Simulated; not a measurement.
# PbS (rock salt): energy and pressure against volume, part 2 of 2

The task, for PbS (rock salt): map energy and pressure against volume.

unnamed code; DFT HSE06, scalar-relativistic, plane waves, PAW. The steps go on from the part before.

### 8 Volume × 0.85

The input, input.yaml:

```yaml
crystal:
  lattice:
    - [0.0, 2.811492128, 2.811492128]
    - [2.811492128, 0.0, 2.811492128]
    - [2.811492128, 2.811492128, 0.0]
  atoms:
    - { symbol: Pb, position: [0.0, 0.0, 0.0] }
    - { symbol: S, position: [0.5, 0.5, 0.5] }
scf:
  occupations: { method: gaussian, width: 0.03 }
output:
  forces: true
  stress: true
  eigenvalues: true
  write_density: true
  write_potential: true
  elf: true
  volumetric_format: npy
hamiltonian:
  xc: hse06
basis:
  ecutwfc: 450
kpoints:
  mp_grid: { grid: [8, 8, 8] }
```

The run is started by

```sh
$ dft run input.yaml --threads 1 --pin off --max-ram 2867MiB --backend cpu --events-out ev --progress --plain --runs-dir out
```

What it wrote:

```text
Warning: output.stress: scf.convergence.dr2_threshold = 1e-7 eV (the SCF's general default) is looser than the 2e-10 eV advised for a printed stress (1e-10 eV for each atom of the cell: 2). What an SCF threshold leaves in a stress goes as its square root, and in the free energy as the threshold itself, and one threshold admits the most on a small cell: of the crystals measured, under no hybrid functional and no lock of the moments, on runs that ended without the residual-converged pass, on stresses that held no estimate of that error, the worst erred by over 100 MPa in a component at 1e-7 eV an atom and by under 5 at 1e-10. Set scf.convergence.dr2_threshold to 2e-10 eV or tighter. The threshold is an SCF's pass mark: one that does not reach it within its budget of iterations ends unconverged, or closes short of it on a stop that the run arms, and scf.convergence.dr2_threshold's page says what that costs each kind of run
Warning: output.stress: scf.exx.energy_threshold = 1e-6 eV is looser than the 2e-8 eV advised for a stress under a hybrid functional (1e-8 eV for each atom of the cell: 2). Every SCF of the exchange loop can meet its threshold on dr2 while the loop round them stops early: no threshold on dr2 bounds what that leaves in the stress. Set scf.exx.energy_threshold to 2e-8 eV or tighter. The threshold is the loop's pass mark: a loop that does not reach it within its budget of cycles ends unconverged, and scf.exx.energy_threshold's page has the law
Engine: dft, x86_64-unknown-linux-gnu
Pseudopotentials: kind: paw
Pseudopotential: Pb, paw, valence charge 14, recommended cutoff 420 eV (normal), Pb.paw
Pseudopotential: S, paw, valence charge 6, recommended cutoff 420 eV (normal), S.paw
Functional definition: HSE06
  parameter a = 0.25
  parameter omega = 0.11/bohr
  exchange = pbe_x - a*pbe_x_sr(omega) + a*exact_x_sr(omega)
  correlation = pbe_c
Crystal: 2 atoms, lattice volume = 44.447 Å³
Basis set: ecut = 450 eV, 941 PW (Γ), exchange–correlation on 60×60×60 points (8 copies of the dense FFT grid, shifted against one another)
Bands: 14, of which v1, the nominal top of the filled ones, is band 10 counted from 1 (9 counted from 0)
Symmetry: 48 space group operations
Space group: Fm-3m (ITA 225), of the structure as read, at distance tolerance 3.5e-5 Å
k-points: 29 of 512
Non-local potential: Pb, projectors of the file, l = 0: 2, l = 1: 2, l = 2: 2, l = 3: 2
Non-local potential: S, projectors of the file, l = 0: 2, l = 1: 2, l = 2: 2
PAW form: soft (Blöchl's): semilocal exchange-correlation on the pseudo side does not see the compensation charge
PAW frozen core: Pb, regenerated for the run's functional, and the local potential with it (the file was generated under x = pbe(κ = 0.804, μ = 0.2195149727645171), c = pbe(β = 0.06672455060314922))
PAW frozen core: S, regenerated for the run's functional, and the local potential with it (the file was generated under x = pbe(κ = 0.804, μ = 0.2195149727645171), c = pbe(β = 0.06672455060314922))
PAW one-centre angular grid: Pb, 590 points (default); XC on 64 Gauss nodes
PAW one-centre angular grid: S, 110 points (default); XC on 64 Gauss nodes
Initial density: superposition of atomic densities (neutral atoms: chi_scale 0, normalization atom), corrected by the library's trained network
Initial wavefunctions: pseudopotential atomic-orbital guess
Functional: x = pbe(κ = 0.804, μ = 0.2195149727645171), c = pbe(β = 0.06672455060314922), warm-up for x = pbe(κ = 0.804, μ = 0.2195149727645171) + 0.25 (exact − pbe) at short range (hse, ω = 0.20786987370883472 Å⁻¹), c = pbe(β = 0.06672455060314922); HSE06 as pw.x's `hse` composes it (authors' and Libxc's form: `xc: wpbeh`)
SCF iter   1: F=—  HF=-12809.163280 eV  |F-HF|=—  |Δ(HF+E_count)|=         —  Δρ=1.46e-3  dr2=9.55e-4  ethr=1.77e-3  ⟨swp⟩=11.2  Hψ=1934  notcnv=0
preconditioner: auto → none  [insulator: Δε(μ)=0.394 eV  Ē_g=16.038 eV  σ=0.030 eV  W_gap=1.00  n_scr=14 (ndim 8)  ℏωp=24.9 eV  f_vac=0.000  D(μ)=0.00/eV (n_scr^D=0)]
SCF iter   2: F=—  HF=-12809.163378 eV  |F-HF|=—  |Δ(HF+E_count)|=   9.84e-5  Δρ=5.24e-4  dr2=1.31e-4  ethr=4.78e-6  ⟨swp⟩=4.5  Hψ=1262  notcnv=0  defer=12
iter 3 solved again at ethr=1.69e-8 eV; its pass at ethr=6.56e-7 eV (dr2=3.37e-6 eV) is discarded
SCF iter   3: F=-12809.163403 eV  HF=-12809.163400 eV  |F-HF|=2.53e-6  |Δ(HF+E_count)|=   2.16e-5  Δρ=1.04e-4  dr2=3.05e-6  ethr=1.69e-8  ⟨swp⟩=4.5  Hψ=1733  notcnv=0  defer=3
eigensolver tolerance schedule: the retry pair's looser diagonalisation over-reported the residual by 0.10 of it (diagonalisation noise at 0.11 of the residual, at the tolerance the schedule requests for it); recorded, not acted on — ethr = c·dr2/N_el stays at c = 1.0e-1
SCF 1 stopped early in 3 iterations: F = -12809.163403 eV  dr2 = 3.05e-6
Initial density: handed on by an earlier stage of this run
Initial wavefunctions: those handed on with the density
Functional: x = pbe(κ = 0.804, μ = 0.2195149727645171) + 0.25 (exact − pbe) at short range (hse, ω = 0.20786987370883472 Å⁻¹), c = pbe(β = 0.06672455060314922); HSE06 as pw.x's `hse` composes it (authors' and Libxc's form: `xc: wpbeh`)
Exchange kernel: α = 0.2500, screened, ω = 0.2079 Å⁻¹, Wigner–Seitz truncation, v(0) = 1046.9308 eV·Å³, q-mesh 8×8×8, nearest image of the exchange supercell L = 31.81 Å, pair-density grid 15×15×15, without the augmentation charges, whose exchange is taken in its separable form by FFT convolution over the k-point mesh (sized by the pseudopotential files, 24×24×24 at the most), smooth part of the exact exchange by density-matrix convolution
Frozen-core exchange: fock
SCF iter   1: F=—  HF=-12813.342598 eV  |F-HF|=—  |Δ(HF+E_count)|=         —  Δρ=5.88e-3  dr2=1.06e-2  ethr=1.53e-7  ⟨swp⟩=9.0  Hψ=2381  notcnv=0
preconditioner: auto → none  [insulator: Δε(μ)=0.124 eV  Ē_g=17.959 eV  σ=0.030 eV  W_gap=1.00  n_scr=14 (ndim 8)  ℏωp=24.9 eV  f_vac=0.000  D(μ)=0.01/eV (n_scr^D=0)]
SCF iter   2: F=—  HF=-12813.339054 eV  |F-HF|=—  |Δ(HF+E_count)|=   3.54e-3  Δρ=1.82e-3  dr2=1.42e-3  ethr=1.53e-7  ⟨swp⟩=4.0  Hψ=1397  notcnv=0
SCF iter   3: F=—  HF=-12813.342848 eV  |F-HF|=—  |Δ(HF+E_count)|=   3.79e-3  Δρ=9.45e-4  dr2=3.20e-4  ethr=1.53e-7  ⟨swp⟩=4.9  Hψ=1366  notcnv=0
SCF iter   4: F=—  HF=-12813.342750 eV  |F-HF|=—  |Δ(HF+E_count)|=   9.83e-5  Δρ=1.60e-4  dr2=1.36e-5  ethr=1.53e-7  ⟨swp⟩=3.8  Hψ=1042  notcnv=0
SCF iter   5: F=-12813.342780 eV  HF=-12813.342782 eV  |F-HF|=1.45e-6  |Δ(HF+E_count)|=   3.17e-5  Δρ=8.52e-5  dr2=3.57e-6  ethr=4.64e-8  ⟨swp⟩=3.7  Hψ=853  notcnv=0
SCF 2 stopped early in 5 iterations: F = -12813.342780 eV  dr2 = 3.57e-6
hybrid outer 1: dexx = +4.350e-3 eV, tail = 1.58e-5 eV
Exchange kernel: α = 0.2500, screened, ω = 0.2079 Å⁻¹, Wigner–Seitz truncation, v(0) = 1046.9308 eV·Å³, q-mesh 8×8×8, nearest image of the exchange supercell L = 31.81 Å, pair-density grid 15×15×15, without the augmentation charges, whose exchange is taken in its separable form by FFT convolution over the k-point mesh (sized by the pseudopotential files, 24×24×24 at the most), smooth part of the exact exchange by density-matrix convolution
Frozen-core exchange: fock
SCF iter   1: F=—  HF=-12813.342673 eV  |F-HF|=—  |Δ(HF+E_count)|=         —  Δρ=4.68e-5  dr2=8.60e-7  ethr=3.96e-7  ⟨swp⟩=4.6  Hψ=996  notcnv=0
preconditioner: auto → none  [insulator: Δε(μ)=0.103 eV  Ē_g=17.925 eV  σ=0.030 eV  W_gap=0.98  n_scr=14 (ndim 8)  ℏωp=24.9 eV  f_vac=0.000  D(μ)=0.03/eV (n_scr^D=0)]
SCF iter   2: F=—  HF=-12813.342673 eV  |F-HF|=—  |Δ(HF+E_count)|=   3.97e-8  Δρ=7.58e-6  dr2=5.62e-8  ethr=4.07e-9  ⟨swp⟩=4.0  Hψ=1066  notcnv=0
SCF iter   3: F=—  HF=-12813.342673 eV  |F-HF|=—  |Δ(HF+E_count)|=   1.90e-7  Δρ=8.37e-6  dr2=3.89e-8  ethr=6.63e-11  ⟨swp⟩=4.7  Hψ=1467  notcnv=0  defer=2
SCF iter   4: F=-12813.342673 eV  HF=-12813.342673 eV  |F-HF|=5.68e-10  |Δ(HF+E_count)|=   1.31e-8  Δρ=2.05e-6  dr2=1.70e-9  ethr=6.63e-11  ⟨swp⟩=3.7  Hψ=1037  notcnv=0
SCF 3 converged in 4 iterations: F = -12813.342673 eV  dr2 = 1.70e-9
  Residual-converged pass: ⟨swp⟩=3.0  Hψ=765  notcnv=0  max |occ|·‖R‖ = 2.4e-6 eV (tolerance 2.4e-6 eV)  dr2=1.72e-9  dr2_onsite=4.48e-10  max |Δocc| = 4.8e-12
hybrid outer 2: dexx = +1.684e-7 eV, tail = 6.27e-9 eV, Δε = 2.89e-3 eV (about 8.89e-5 eV left of the loop's levels)
hybrid SCF converged: 2 outer / 9 inner (+3 warm-up), last move |dexx| = 1.68e-7 eV, tail = 6.27e-9 eV
Stability not checked: this state was not tested for a lower state beside it, because the functional holds exact exchange (a hybrid, or Hartree-Fock), whose exchange loop this test does not read (fock_operator; see scf.lower_state_search)
Free energy (F): -12813.342673 eV
Frozen-core exchange: fock
Harris-Foulkes:  -12813.342673 eV  (|F-HF|=5.68e-10)
Internal energy: -12813.342659 eV  (E = F + TS)
E sigma→0 (E₀):  -12813.342666 eV
Entropy (-TS):   -0.000014 eV (-0.007 meV/atom)
Fermi energy:    11.262478 eV
--- Per-component energies (eV) ---
  E_band       = -42.875928
  E_kinetic    = 398.664983
  E_local      = -1101.576453  (includes V_loc(G=0)·N_el)
  E_nonlocal   = 378.955989
  E_hartree    = 436.829191
  E_xc         = -255.984594
  E_vxc        = -178.986549  (∫ρ·V_xc dr)
  E_exx        = -43.001877  (= α·E_x^exact, valence–valence)
  E_paw        = -11031.077901  (= ΣΔE_a)
  E_vpaw       = -327.587745  (= ΣTr[D̂ρ^β])
  E_aug_tail   = 0.000025  (compensation charges beyond the density's cutoff)
  E_ewald      = -1596.389585
  E_core_change = 0.237563  (= ΣΔE_core)
  E_smearing   = -0.000014  (= −TS)
  E_closure    = 0.000000  (closes the sum)
  Σ components = -12813.342673   (vs F -12813.342673, Δ=0.00e0)
--- Forces (eV/Å), atoms counted from 1 ---
  atom   1  Pb     0.00000000     0.00000000    -0.00000000
  atom   2  S      0.00000000    -0.00000000     0.00000000
  max |Σ_I F_I| component: 5.46e-30 eV/Å
--- Stress (GPa, compression-positive) ---
       14.597674       0.000000      -0.000000
        0.000000      14.597674       0.000000
        0.000000      -0.000000      14.597674
  P = ⅓ Tr σ = 14.5977 GPa (145.977 kbar)
--- Band table (eV; the first three rows and the last of 29) ---
  k-point 0: bands = ["-8.0480", "-8.0480", "-8.0356", "-8.0356", "-8.0356", "-5.9460", "4.8856", "7.4396", "7.4396", "7.4396", "17.4733", "17.4733", "17.4733", "17.8753"]
  k-point 1: bands = ["-8.0571", "-8.0571", "-8.0355", "-8.0249", "-8.0249", "-5.7640", "3.8713", "7.5053", "7.5053", "8.2988", "15.6368", "16.2012", "16.2012", "18.0774"]
  k-point 2: bands = ["-8.0820", "-8.0820", "-8.0369", "-7.9959", "-7.9959", "-5.2502", "2.1943", "7.6874", "7.6874", "9.5185", "13.7018", "14.5669", "14.5669", "18.2882"]
  k-point 28: bands = ["-8.3324", "-8.0569", "-8.0090", "-8.0090", "-7.9239", "-3.2536", "1.5194", "4.4598", "4.4598", "9.4098", "13.5271", "16.2022", "16.2022", "20.3871"]
```

Wall time 2.4 min (1 thread of Intel Xeon at 2.30GHz, shared host); peak memory 2.3 GiB.

Axes a, b and c in the maps are those of this run's conventional cell (a, b, c = 5.623, 5.623, 5.623 Å).

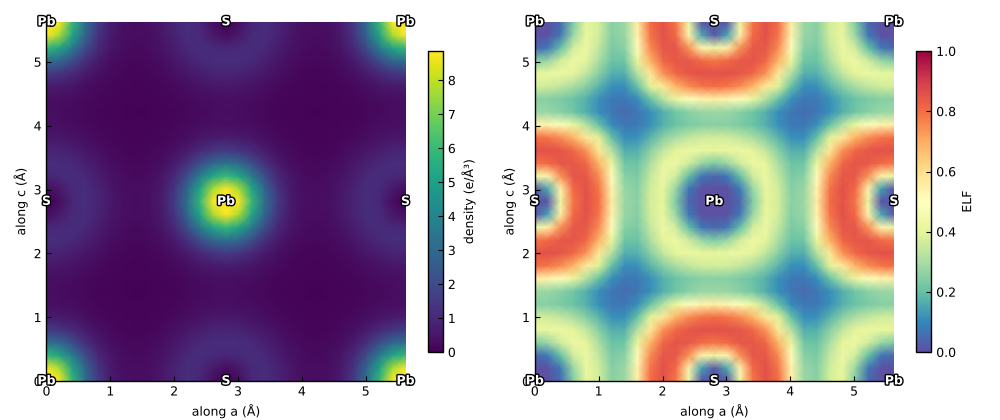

Density (left) and ELF (right) in a lattice plane of the grid's cell (edges 5.62 and 5.62 Å, at 0.000 of the third edge), which holds Pb and S. Only atoms in the plane are labelled; the density scale stops at 8.86 e/Å³. Both are smooth fields of the valence electrons: close to the nuclei they are not physical.

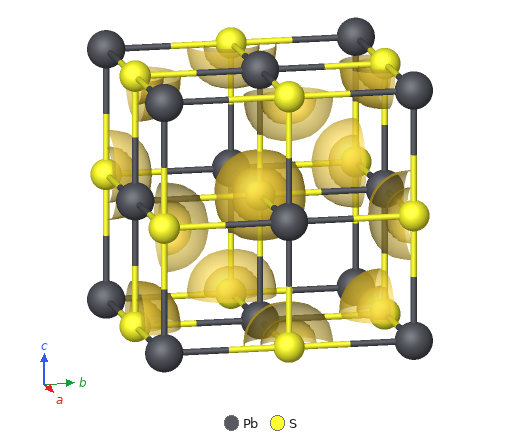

Surface of ELF = 0.80, drawn in one cell.

Outside the cores ELF peaks at 0.86 in the shell around S, 0.8 Å from S.

### 9 Volume × 0.8

The input, input.yaml:

```yaml
crystal:
  lattice:
    - [0.0, 2.7552471316, 2.7552471316]
    - [2.7552471316, 0.0, 2.7552471316]
    - [2.7552471316, 2.7552471316, 0.0]
  atoms:
    - { symbol: Pb, position: [0.0, 0.0, 0.0] }
    - { symbol: S, position: [0.5, 0.5, 0.5] }
scf:
  occupations: { method: gaussian, width: 0.03 }
output:
  forces: true
  stress: true
  eigenvalues: true
hamiltonian:
  xc: hse06
basis:
  ecutwfc: 450
kpoints:
  mp_grid: { grid: [8, 8, 8] }
```

The run is started by

```sh
$ dft run input.yaml --threads 1 --pin off --max-ram 2867MiB --backend cpu --events-out ev --progress --plain --runs-dir out
```

What it wrote, shortened:

```text
Warning: output.stress: scf.convergence.dr2_threshold = 1e-7 eV (the SCF's general default) is looser than the 2e-10 eV advised for a printed stress (1e-10 eV for each atom of the cell: 2). What an SCF threshold leaves in a stress goes as its square root, and in the free energy as the [...]
Warning: output.stress: scf.exx.energy_threshold = 1e-6 eV is looser than the 2e-8 eV advised for a stress under a hybrid functional (1e-8 eV for each atom of the cell: 2). Every SCF of the exchange loop can meet its threshold on dr2 while the loop round them stops early: no threshold on [...]
[... 4 set-up lines as earlier in the session ...]
[...]
Crystal: 2 atoms, lattice volume = 41.832 Å³
Basis set: ecut = 450 eV, 893 PW (Γ), exchange–correlation on 54×54×54 points (8 copies of the dense FFT grid, shifted against one another)
Bands: 14, of which v1, the nominal top of the filled ones, is band 10 counted from 1 (9 counted from 0)
[...]
SCF iter   4: F=-12813.044711 eV  HF=-12813.044711 eV  |F-HF|=8.08e-10  |Δ(HF+E_count)|=   9.70e-9  Δρ=2.07e-6  dr2=1.71e-9  ethr=5.99e-11  ⟨swp⟩=3.7  Hψ=1029  notcnv=0
[...]
hybrid outer 2: dexx = +1.538e-7 eV, tail = 6.17e-9 eV, Δε = 2.41e-3 eV (about 7.62e-5 eV left of the loop's levels)
hybrid SCF converged: 2 outer / 9 inner (+3 warm-up), last move |dexx| = 1.54e-7 eV, tail = 6.17e-9 eV
Stability not checked: this state was not tested for a lower state beside it, because the functional holds exact exchange (a hybrid, or Hartree-Fock), whose exchange loop this test does not read (fock_operator; see scf.lower_state_search)
Free energy (F): -12813.044711 eV
Frozen-core exchange: fock
[...]
E sigma→0 (E₀):  -12813.044711 eV
Fermi energy:    12.409266 eV
[...]
--- Forces (eV/Å), atoms counted from 1 ---
  atom   1  Pb     0.00000000     0.00000000    -0.00000000
  atom   2  S      0.00000000    -0.00000000    -0.00000000
[...]
--- Stress (GPa, compression-positive) ---
       22.271596       0.000000      -0.000000
        0.000000      22.271596       0.000000
        0.000000      -0.000000      22.271596
  P = ⅓ Tr σ = 22.2716 GPa (222.716 kbar)
--- Band table (eV; the first three rows and the last of 29) ---
  k-point 0: bands = ["-7.0845", "-7.0845", "-7.0657", "-7.0657", "-7.0657", "-5.5205", "6.2185", "8.2180", "8.2180", "8.2180", "18.8307", "18.8307", "18.8307", "18.8394"]
[...]
```

Run time: 2.1 min. Hardware: 1 thread of Intel Xeon at 2.30GHz, shared host; peak memory 2.2 GiB.

### 10 Equation of state

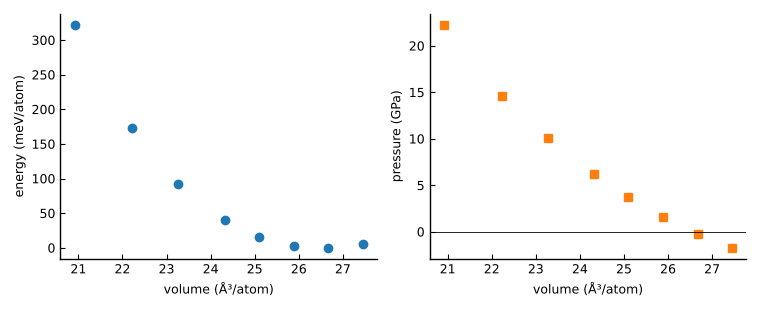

Energy and pressure against volume.

### 11 The runs side by side

What follows sums up all 2 parts.

```
step  volume (Å³/atom)  pressure (GPa)  energy above the lowest (meV/atom)  gap on the mesh (eV)     time
   2             27.45            -1.7                                 4.8                  0.99  2.6 min
   3             26.67            -0.2                                 0.0                  0.88  2.6 min
   4             25.88             1.6                                 3.3                  0.75  1.9 min
   5             25.10             3.7                                16.2                  0.61  2.6 min
   6             24.32             6.2                                40.2                  0.45  2.5 min
   7             23.27            10.1                                92.8                  0.20    3 min
   8             22.22            14.6                               173.3                  0.10  2.4 min
   9             20.92            22.3                               322.3                  0.53  2.1 min
```

One third-order fit doesn't meet energies and pressures over this whole range closely enough, so no modulus is quoted. These runs have no spin-orbit coupling; with Pb it would split and shift bands.
